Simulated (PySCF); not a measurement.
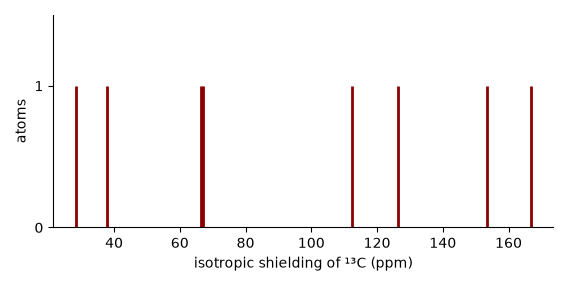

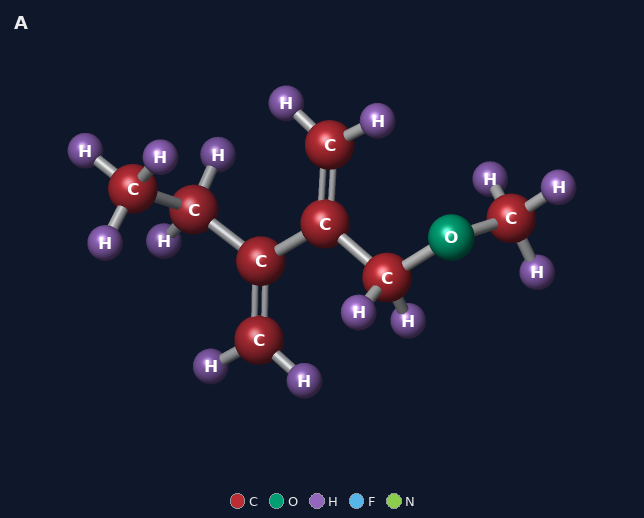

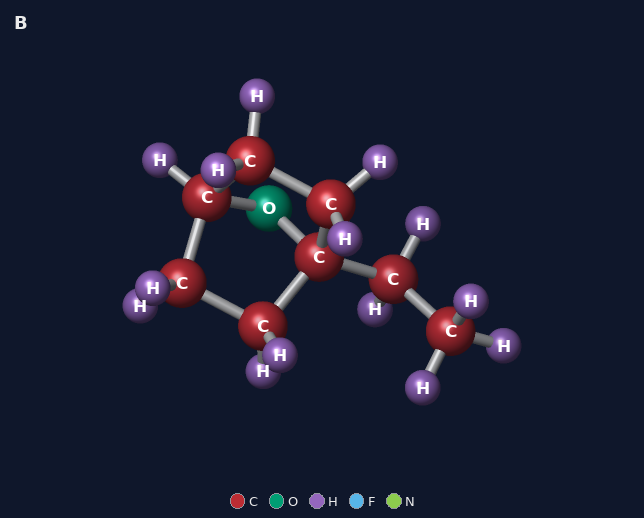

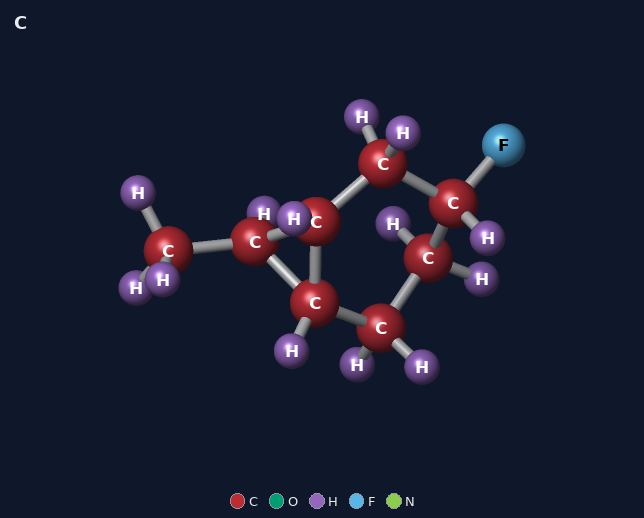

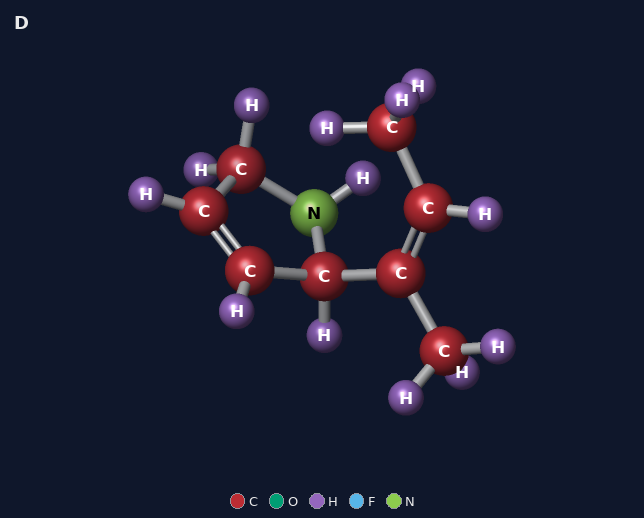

The sticks are computed shieldings of one of the molecules, for one fixed geometry (PBE0-D3(BJ)/def2-SVP) with near-equal lines merged to their mean. Low shielding means a high chemical shift. Method: GIAO PBE0/pcSseg-1 NMR shielding, non-relativistic, IEF-PCM chloroform (PySCF 2.14.0).

### Match the spectrum to a structure.

A, `C=C(CC)C(=C)COC`. Its 8 C atoms give lines at 28.4, 37.9, 66.3, 67.2, 112.4, 126.2, 153.3, 166.7 ppm.

Cost: 4 timed runs behind this (PBE0/pcSseg-1 NMR shielding; inputs of 22 to 23 atoms) took 65 to 78 s of wall time each, on one thread (processor not recorded).
